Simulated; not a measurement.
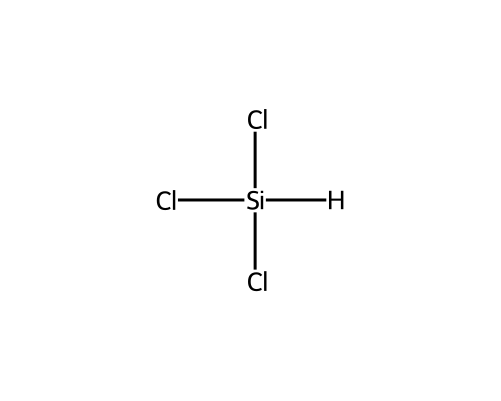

2D structure.

> Transcribe the drawing into SMILES.

Cl[SiH](Cl)Cl

> Give the formula, hydrogens included.

Cl3HSi.

> An optimisation with PBE0-D4/def2-TZVP gave a structure of which point group?

C3v.

The parts below concern this one geometry. Atoms keep their numbers from picture to picture. The geometry was computed by an optimisation with PBE0-D4/def2-TZVP. No frequency run is at hand to confirm it as a minimum.

Geometry

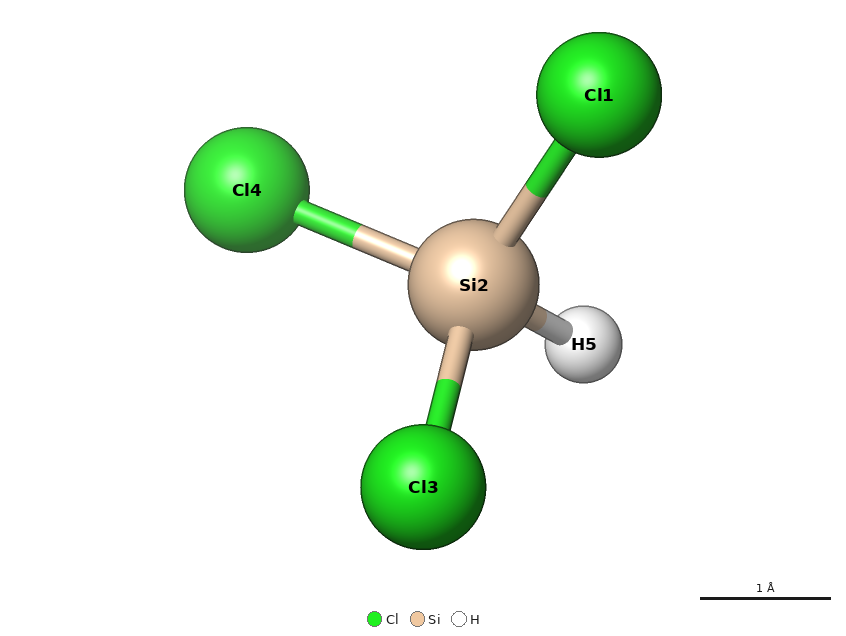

Atoms carry their numbers in the input. No frequency run is at hand to confirm it as a minimum.

Give these bond angles: Cl1–Si2–Cl3, Cl1–Si2–H5.

| angle | degrees |
| --- | --- |
| Cl1–Si2–Cl3 | 109.5 |
| Cl1–Si2–H5 | 109.4 |

Charges

The questions are on Mulliken charges. No frequency run is at hand to confirm it as a minimum. Method: RKS PBE0-D4/def2-TZVP.

Give the Mulliken charges atom by atom.

```csv
atom,value (e)
Cl1,−0.19
Si2,0.55
Cl3,−0.19
Cl4,−0.19
H5,0.01
```

Electronic properties

No frequency run is at hand to confirm it as a minimum. Level of theory: RKS PBE0-D4/def2-TZVPP.

What does the calculation give?

- HOMO energy (Kohn–Sham orbital): −9.39 eV
- LUMO energy (Kohn–Sham orbital): −0.06 eV
- HOMO–LUMO gap: 9.33 eV

Dipole moment

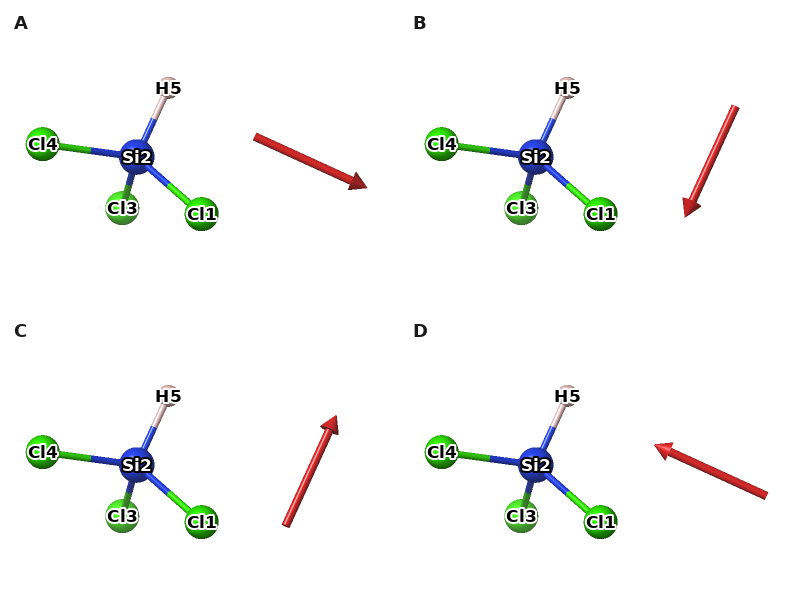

The same molecule four times, each with an arrow. No frequency run is at hand to confirm it as a minimum. Properties computed with RKS PBE0-D4/def2-TZVP.

> Which arrow points along the dipole moment, from the negative to the positive end?

C. The dipole moment is 0.78 D; it points from the side of Cl1, Cl3, Cl4 to the side of H5 (the outermost atoms at the two ends).

Mulliken values depend strongly on the basis set and can even reverse the polarity of a bond.

Wall time of the runs with 5 atoms in the input: PBE0-D4/def2-TZVPP, 3.3 s; PBE0-D4/def2-TZVP relaxation, 14 s. They ran on 2 threads of Arm Neoverse V2. Launch command: `dft run in.yaml --threads 2 --pin off --events-out ev --progress --plain --max-ram 4352MiB`. This isn't a like-for-like benchmark. The hosts were shared with other jobs. The program was a development build.
